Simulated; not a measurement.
C$_{2}$H$_{9}$GeN

The calculation's input:

```
crystal:
  periodic: [false, false, false]
  atoms:
    - {symbol: Ge, position_ang: [0.266145, 1.797079, 1.190918]}
    - {symbol: H, position_ang: [0.373148, 1.804747, 2.721782]}
    - {symbol: H, position_ang: [1.575687, 2.263190, 0.536757]}
    - {symbol: H, position_ang: [-0.870072, 2.754675, 0.749612]}
    - {symbol: N, position_ang: [0.009668, 0.046184, 0.688889]}
    - {symbol: C, position_ang: [-0.167381, -0.280247, -0.719196]}
    - {symbol: C, position_ang: [-0.022122, -1.776148, -0.961011]}
    - {symbol: H, position_ang: [-0.666715, -0.444211, 1.273740]}
    - {symbol: H, position_ang: [-1.142331, 0.064012, -1.132995]}
    - {symbol: H, position_ang: [0.608568, 0.259036, -1.293730]}
    - {symbol: H, position_ang: [0.958587, -2.130229, -0.607067]}
    - {symbol: H, position_ang: [-0.123194, -2.019046, -2.030626]}
    - {symbol: H, position_ang: [-0.799987, -2.339062, -0.417073]}
basis:
  gaussian: {orbitals: def2-TZVP, initial_orbitals: start.molden}
hamiltonian: {xc: pbe0, dispersion: d4}
scf: {omitted_lower_state_checks: [starts]}
output: {forces: true, orbitals: {seedname: orbitals}}
```

Run with:

```sh
dft run in.yaml --threads 4 --pin off --events-out ev --progress --plain --max-ram 3916MiB
```

Geometry: r2SCAN-D4/def2-SVP.

Computed with RKS PBE0-D4/def2-TZVP.

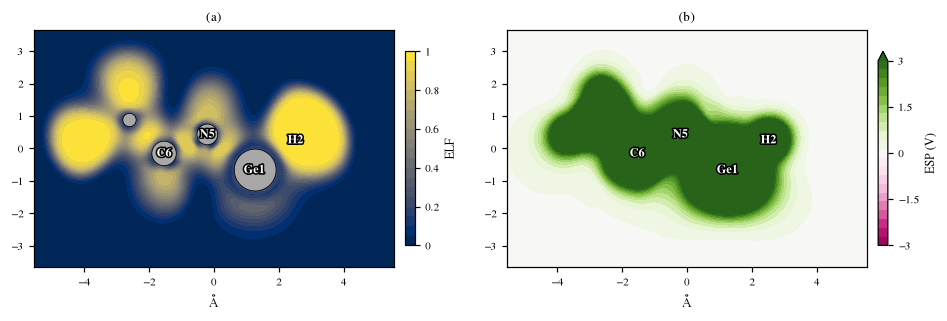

Figure 1. (a) ELF; (b) molecular electrostatic potential on the plane of atoms H2, Ge1 and N5. Grey discs cover the atomic cores in the ELF map.

Read the bonding off the picture.

Answer.
- The section cuts through Ge, H, N and C sites.
- C–N (1.46 Å): the ELF peaks at about 0.90 between the atoms: a shared electron pair.
- Ge–N (1.84 Å): the ELF peaks at about 0.90 in the valence shell of N, 0.7 Å from its nucleus, and is about 0.45 at the midpoint.
- Ge–H (1.53 Å): the ELF climbs to about 1 towards the hydrogen.
- The potential has no marked negative region in this plane.

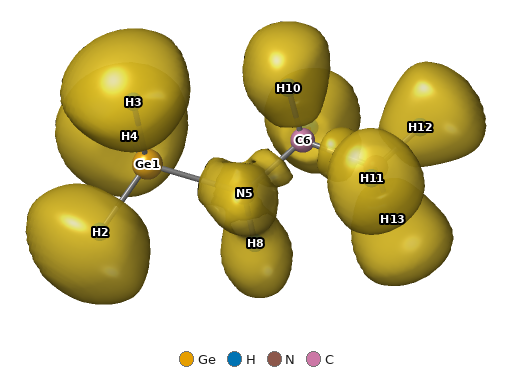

Figure 2. Isosurface of the ELF at 0.75 (yellow), seen across its widest extent. Core shells and regions of very low density are left out.

Where are the electrons localised?

Answer. The ELF exceeds this value in one region between bonded C–C atoms (shared pairs), eight regions around hydrogen nuclei and one joined region spread over several atoms (H, N), in which their bonds and any lone pairs are merged.


 C–C (1.52 Å): the ELF peaks at about 0.95 between the atoms, as expected for localised, covalent bonding.

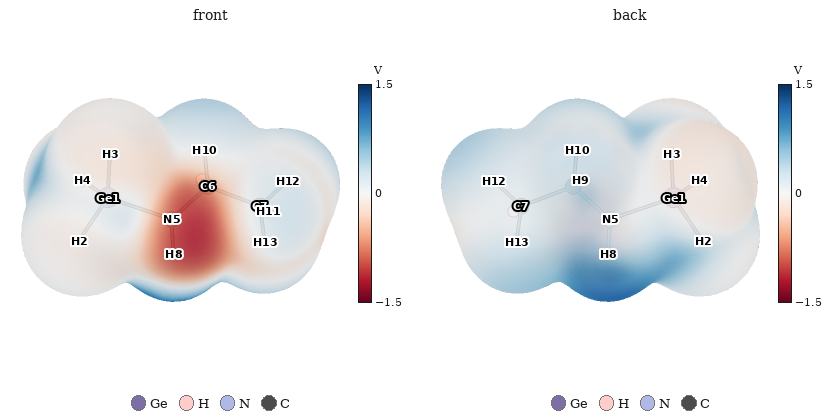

Figure 3. The electrostatic potential painted on the density surface at 0.001 e/bohr³, seen from the front and from behind; the colour scale runs from red (negative) to blue (positive).

Describe the electrostatic potential map.

Answer. The most negative region (about −1.1 V) lies over N5, the most positive (about +1.1 V) over H8. N5 is a likely acceptor of a hydrogen bond.

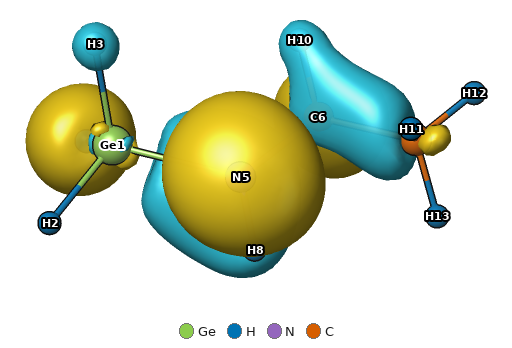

Figure 4. The HOMO at ±0.1 Å⁻³ᐟ² (yellow and cyan are the two phases), seen at a tilt.

Describe this orbital and give its energy.

Answer. It lies mainly on N5 (about 60 %), Ge1 (about 10 %), C6 (about 10 %) and H9 (about 5 %). Its energy is −6.63 eV.

Timing: the PBE0-D4/def2-TZVP single point behind this (13 atoms in its input) took 1.9 s of wall time on 4 threads of Intel Xeon 6975P-C. The host was shared with other jobs. The program was a development build.
